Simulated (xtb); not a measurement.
# GFN2-xTB run of C3H8Si (SMILES CC1C[SiH2]1)

Aim: the vertical ionisation energy of C3H8Si at GFN2-xTB, from 2 runs. 

The results are computed with xtb 6.7.1.

5 further runs of the same task are left out: 5 set aside as unsound or not needed.

**1. The structure to begin with**

C3H8Si has 12 atoms, charge 0, and is taken as a singlet. SMILES: `CC1C[SiH2]1`. The coordinates come from a PBE0-D4/def2-TZVP relaxation.

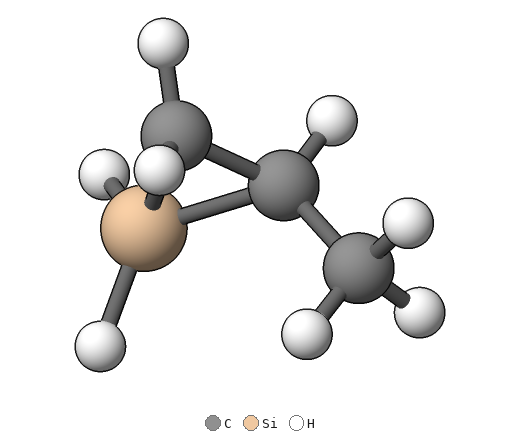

The structure, seen from a chosen angle (carbon grey, silicon light orange, hydrogen white).

**2. Energy and gradient at GFN2-xTB**

The input, coord:

```
$coord angs
    -0.8365000     1.1031000    -0.6754000  C
    -0.4372000     0.0932000     0.3700000  C
     1.0561000    -0.0022000     0.7427000  C
     0.3666000    -1.5238000    -0.0514000  Si
    -0.1781000     1.0549000    -1.5475000  H
    -0.7800000     2.1239000    -0.2812000  H
    -1.8566000     0.9324000    -1.0268000  H
    -1.0972000     0.0720000     1.2348000  H
     1.7244000     0.6258000     0.1599000  H
     1.3011000    -0.0075000     1.8000000  H
     0.7084000    -1.8029000    -1.4631000  H
     0.1059000    -2.7240000     0.7720000  H
$end
```

Started as:

```sh
$ xtb --gfn 2 --grad -- coord | tee run.log
```

The log of the run, cut to the lines that bear on the results:

```text
* xtb version 6.7.1
[...]
          :  # basis functions                  30          :
[...]
          :  # electrons                        24          :
[...]
          :  Hamiltonian                  GFN2-xTB          :
[...]
          :  net charge                          0          :
          :  unpaired electrons                  0          :
[...]
   *** convergence criteria satisfied after 12 iterations ***
[...]
         ::                     SUMMARY                     ::
         :::::::::::::::::::::::::::::::::::::::::::::::::::::
         :: total energy             -12.168176091288 Eh    ::
         :: gradient norm              0.043848518306 Eh/a0 ::
         :: HOMO-LUMO gap              4.035906522330 eV    ::
         ::.................................................::
         :: SCC energy               -12.346767486381 Eh    ::
         :: -> isotropic ES            0.014794416061 Eh    ::
         :: -> anisotropic ES          0.003893698320 Eh    ::
         :: -> anisotropic XC          0.008067770051 Eh    ::
         :: -> dispersion             -0.006349235823 Eh    ::
         :: repulsion energy           0.178591395093 Eh    ::
         :: add. restraining           0.000000000000 Eh    ::
         :: total charge               0.000000000000 e     ::
         :::::::::::::::::::::::::::::::::::::::::::::::::::::
[...]
        12        2.0000           -0.3425582              -9.3215 (HOMO)
        13                         -0.1942414              -5.2856 (LUMO)
[...]
     #   Z          covCN         q      C6AA      α(0)
     1   6 C        3.754    -0.094    22.345     6.740
     2   6 C        3.755    -0.104    22.535     6.769
     3   6 C        3.705    -0.155    23.655     6.953
     4  14 Si       3.594     0.405   100.569    19.267
     5   1 H        0.924     0.025     2.659     2.550
     6   1 H        0.924     0.030     2.591     2.517
     7   1 H        0.924     0.024     2.667     2.554
     8   1 H        0.925     0.008     2.918     2.671
     9   1 H        0.925     0.020     2.732     2.585
    10   1 H        0.925     0.017     2.782     2.608
    11   1 H        0.914    -0.087     5.124     3.541
    12   1 H        0.914    -0.091     5.263     3.589
[...]
     #   Z sym  total        # sym  WBO       # sym  WBO       # sym  WBO
 ---------------------------------------------------------------------------
     1   6 C    3.997 --     2 C    1.035     5 H    0.989     7 H    0.985
                             6 H    0.979
     2   6 C    3.955 --     1 C    1.035     3 C    0.991     8 H    0.982
                             4 Si   0.876
     3   6 C    3.953 --     2 C    0.991    10 H    0.985     9 H    0.985
                             4 Si   0.904
     4  14 Si   3.547 --     3 C    0.904     2 C    0.876    11 H    0.869
                            12 H    0.867
     5   1 H    0.999 --     1 C    0.989
     6   1 H    0.999 --     1 C    0.979
     7   1 H    0.999 --     1 C    0.985
     8   1 H    1.000 --     2 C    0.982
     9   1 H    1.000 --     3 C    0.985
[...]
molecular dipole:
                 x           y           z       tot (Debye)
 q only:        0.023      -0.379      -0.156
   full:       -0.003      -0.110      -0.063       0.323
molecular quadrupole (traceless):
[...]
          | TOTAL ENERGY              -12.168176091288 Eh   |
          | GRADIENT NORM               0.043848518306 Eh/α |
          | HOMO-LUMO GAP               4.035906522330 eV   |
           -------------------------------------------------
[...]
```

Standard error:

```text
normal termination of xtb
```

It took 0.043 s on 1 thread of AMD EPYC 9R45 (Zen 5), shared host.

**3. The doublet cation, same level**

The input, input.inp:

```
$chrg 1
$spin 1
$end
```

The input, start.xyz:

```xyz
12

C     -0.83650000     1.10310000    -0.67540000
C     -0.43720000     0.09320000     0.37000000
C      1.05610000    -0.00220000     0.74270000
Si     0.36660000    -1.52380000    -0.05140000
H     -0.17810000     1.05490000    -1.54750000
H     -0.78000000     2.12390000    -0.28120000
H     -1.85660000     0.93240000    -1.02680000
H     -1.09720000     0.07200000     1.23480000
H      1.72440000     0.62580000     0.15990000
H      1.30110000    -0.00750000     1.80000000
H      0.70840000    -1.80290000    -1.46310000
H      0.10590000    -2.72400000     0.77200000
```

Started as:

```sh
$ xtb start.xyz --grad --json -I input.inp --gfn2 > run.log
```

The log of the run, cut to the lines that bear on the results:

```text
* xtb version 6.7.1
[...]
          :  # basis functions                  30          :
[...]
          :  # electrons                        23          :
[...]
          :  Hamiltonian                  GFN2-xTB          :
[...]
          :  net charge                          1          :
          :  unpaired electrons                  1          :
[...]
   *** convergence criteria satisfied after 13 iterations ***
[...]
         ::                     SUMMARY                     ::
         :::::::::::::::::::::::::::::::::::::::::::::::::::::
         :: total energy             -11.710972086650 Eh    ::
         :: gradient norm              0.124840496158 Eh/a0 ::
         :: HOMO-LUMO gap              4.194106187291 eV    ::
         ::.................................................::
         :: SCC energy               -11.889563481743 Eh    ::
         :: -> isotropic ES            0.110158976086 Eh    ::
         :: -> anisotropic ES         -0.009875770060 Eh    ::
         :: -> anisotropic XC          0.007436406493 Eh    ::
         :: -> dispersion             -0.004989127999 Eh    ::
         :: repulsion energy           0.178591395093 Eh    ::
         :: add. restraining           0.000000000000 Eh    ::
         :: total charge               1.000000000000 e     ::
         :::::::::::::::::::::::::::::::::::::::::::::::::::::
[...]
        12        1.0000           -0.5710755             -15.5398 (HOMO)
        13                         -0.4169449             -11.3456 (LUMO)
[...]
molecular dipole:
                 x           y           z       tot (Debye)
 q only:        0.344      -1.127       0.052
   full:        0.279      -1.001       0.152       2.669
molecular quadrupole (traceless):
[...]
          | TOTAL ENERGY              -11.710972086650 Eh   |
          | GRADIENT NORM               0.124840496158 Eh/α |
          | HOMO-LUMO GAP               4.194106187291 eV   |
           -------------------------------------------------
[...]
```

Standard error:

```text
normal termination of xtb
```

Wall time 0.034 s (1 thread of AMD EPYC 9R45 (Zen 5), shared host).

**4. Summary of results**

At GFN2-xTB:

```
                                          quantity          value
                      singlet C3H8Si: total energy   -12.16818 Eh
                     singlet C3H8Si: dipole moment         0.32 D
                       singlet C3H8Si: HOMO energy       -9.32 eV
                       singlet C3H8Si: LUMO energy       -5.29 eV
                     singlet C3H8Si: HOMO–LUMO gap        4.04 eV
                 singlet C3H8Si: dispersion energy  -16.67 kJ/mol
          singlet C3H8Si: largest force on an atom     1.930 eV/Å
    singlet C3H8Si: mean polarisability (D4 model)     62.3 bohr³
                      doublet cation: total energy   -11.71097 Eh
       doublet cation: HOMO energy (partly filled)      -15.54 eV
                       doublet cation: LUMO energy      -11.35 eV
                 doublet cation: dispersion energy  -13.10 kJ/mol
          doublet cation: largest force on an atom     4.789 eV/Å
    doublet cation: mean polarisability (D4 model)     56.4 bohr³
vertical ionisation energy (to the doublet cation)      12.441 eV
```

In words: Removing an electron at fixed nuclei costs 12.44 eV (287 kcal/mol). The largest force (singlet C3H8Si) is 1.93 eV/Å: the shape isn't a stationary point for this species at this level. No empirical shift is applied, and without it xTB methods put this difference several eV too high.
